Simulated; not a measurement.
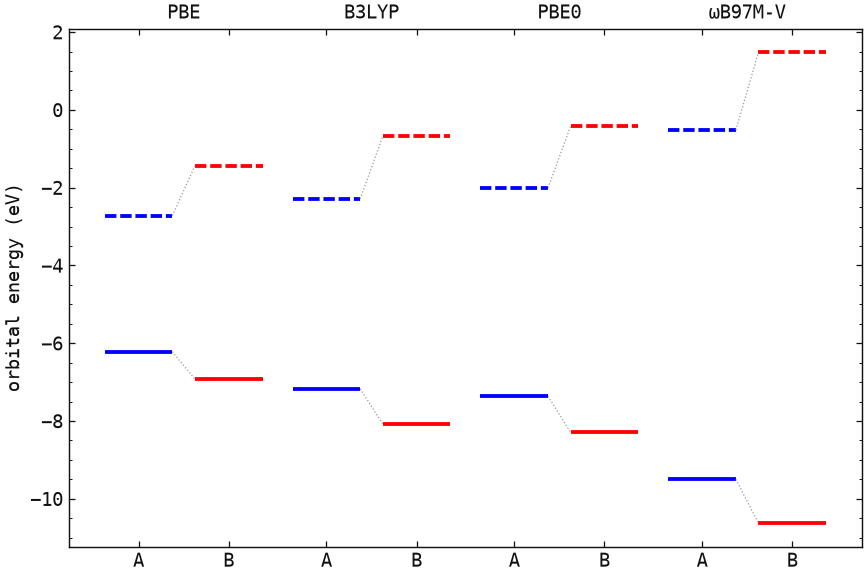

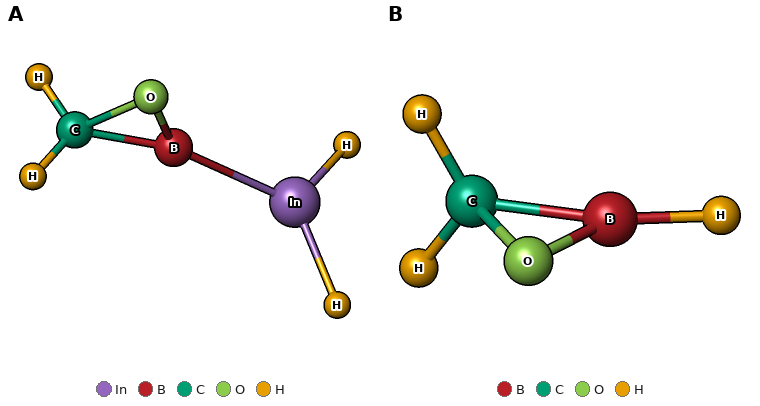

One change: A, CH₄BInO (SMILES [InH2][B]1CO1), becomes B, CH₃BO (SMILES B1CO1). InH₂ on B is replaced by H. HOMO (solid) and LUMO (dashed) computed in def2-TZVPP at PBE0-D4/def2-TZVP geometries, both minima by their frequencies, gas phase. Empty levels above zero depend strongly on the basis.

Question: What does the change do to HOMO and LUMO?

Answer: PBE: the HOMO falls by 0.70 eV, the LUMO rises by 1.28 eV, and the separation goes from 3.50 to 5.49 eV. B3LYP: the HOMO falls by 0.90 eV, the LUMO rises by 1.61 eV, and the separation goes from 4.89 to 7.39 eV. PBE0: the HOMO falls by 0.93 eV, the LUMO rises by 1.59 eV, and the separation goes from 5.36 to 7.87 eV. ωB97M-V: the HOMO falls by 1.13 eV, the LUMO rises by 2.00 eV, and the separation goes from 8.98 to 12.11 eV.

Question: Do the functionals agree on the effect?

Answer: They agree on the direction for both levels; the HOMO shift lies between −1.13 and −0.70 eV and the LUMO shift between 1.28 and 2.00 eV, while the separations themselves differ by up to 6.6 eV between functionals.

Known limits of this run: core potentials past krypton; spin-orbit coupling is left out, and with In it can shift these values.
